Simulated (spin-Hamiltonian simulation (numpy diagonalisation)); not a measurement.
# Angular dependence of the EPR lines of Ti³⁺

Each point is a computed resonance of Ti³⁺ at 94 GHz for one direction of the field in the zy plane. Spin S = 1/2; g⊥ = 1.8832 and g∥ = 1.9144. Nuclei are left out.

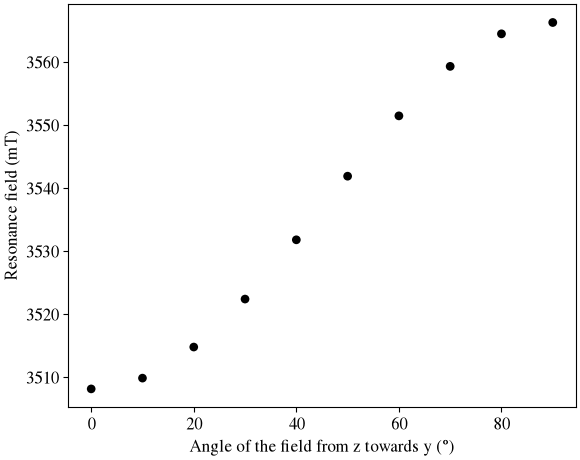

A spin 1/2 has one line at each angle. It sits at 3508.2 mT with the field along z and at 3566.3 mT along y, which gives g = 1.914 and 1.883 by hν = g μ_B B. In between g follows g² = gz² cos²θ + gy² sin²θ.
